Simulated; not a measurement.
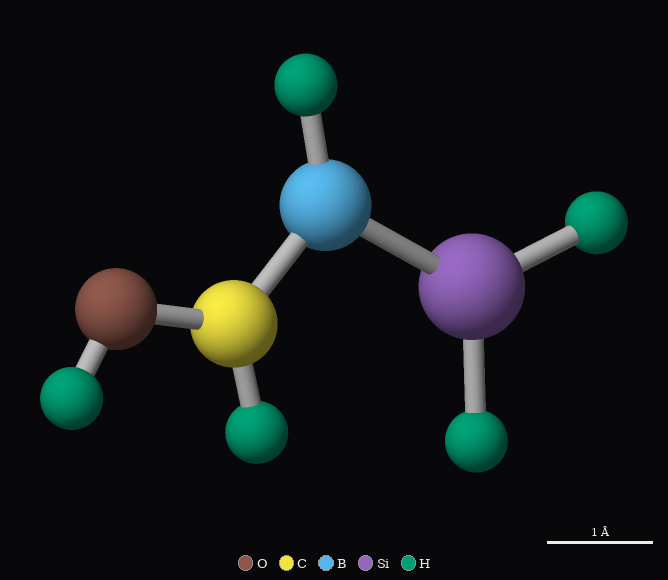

Starting geometry of the run.

The calculation was set up as follows.

```yaml
crystal:
  periodic: [false, false, false]
  atoms:
    - {symbol: O, position_ang: [0.091994, 1.563061, -1.610778]}
    - {symbol: C, position_ang: [-0.108514, 0.726138, -0.590537]}
    - {symbol: B, position_ang: [0.751232, -0.447361, -0.310052]}
    - {symbol: Si, position_ang: [0.001104, -1.242141, 1.208284]}
    - {symbol: H, position_ang: [-0.573027, 2.259205, -1.622849]}
    - {symbol: H, position_ang: [-0.972953, 0.986518, 0.025290]}
    - {symbol: H, position_ang: [1.703569, -0.778113, -0.944680]}
    - {symbol: H, position_ang: [0.402520, -2.454431, 1.973480]}
    - {symbol: H, position_ang: [-1.207324, -0.659075, 1.854542]}
basis:
  gaussian: {orbitals: def2-SVP}
magnetization: {spin_polarized: true, initial_magnetization: 0}
hamiltonian: {xc: {name: revPBE}, dispersion: d3bj}
md: {timestep: 1 fs, n_steps: 20, ensemble: nve, temperature: 500, initial_velocities: maxwell_boltzmann, seed: 739}
```

Command:

```sh
dft run in.yaml --threads 2 --pin off --events-out ev --progress --plain --max-ram 4352MiB
```

Output (its end):

```
mean field -11708.97842279 eV, -430.2970204068 hartree, gradient 1.7e-5 eV, S^2 0.000000; 0 other end points of the search recorded, 0 dependent functions left out
the calculation of the forces begins
reference -11708.97846228 eV, -430.2970218580 hartree; 19, 19 occupied and 66, 66 virtual orbitals, 941 factors
941 factors; their error is unknown
mean field -11708.97842279 eV, -430.2970204068 hartree, gradient 1.7e-5 eV, S^2 0.000000; 2 other end points of the search recorded, 0 dependent functions left out
the calculation of the forces begins
reference -11708.97846228 eV, -430.2970218580 hartree; 19, 19 occupied and 66, 66 virtual orbitals, 941 factors
md step    20: t =    20.00 fs  T =   198.4 K  F+E_penalty+E_count = -11709.39992203 eV  E_kin = 0.179486 eV  conserved = -11709.22043594 eV  (47 SCF iters, 3 dispersion substeps)
Total energy: -11709.39996152 eV, -430.3125116694 hartree
Atom 0 at     0.044479     1.648020    -1.633304 Å, force     0.638669     1.253269    -0.734064 eV/Å
Atom 1 at    -0.083876     0.725308    -0.702147 Å, force     1.297763    -2.279059     1.015399 eV/Å
Atom 2 at     0.788954    -0.516643    -0.349163 Å, force    -0.381007     0.684275    -0.121166 eV/Å
Atom 3 at    -0.004541    -1.261373     1.267747 Å, force     0.130010    -0.274635    -0.363498 eV/Å
Atom 4 at    -0.407807     2.452751    -1.284213 Å, force    -0.037686    -0.290339    -0.615731 eV/Å
Atom 5 at    -0.918713     0.933245    -0.071492 Å, force    -1.282392     0.182293     1.114022 eV/Å
Atom 6 at     1.860069    -0.863020    -0.864170 Å, force    -0.498228     0.126196     0.138614 eV/Å
Atom 7 at     0.374142    -2.461164     2.170861 Å, force     0.015005     0.506281    -0.407002 eV/Å
Atom 8 at    -1.341592    -0.767450     1.784905 Å, force     0.117866     0.091719    -0.026575 eV/Å
Dipole moment:    -0.387413     0.519955     0.135763 e Å
```

The run converged.

Cost: the calculation behind this (9 atoms in its input) needed 35 s of wall time on 2 threads of Arm Neoverse V2. The host was shared, and the program was a development build.
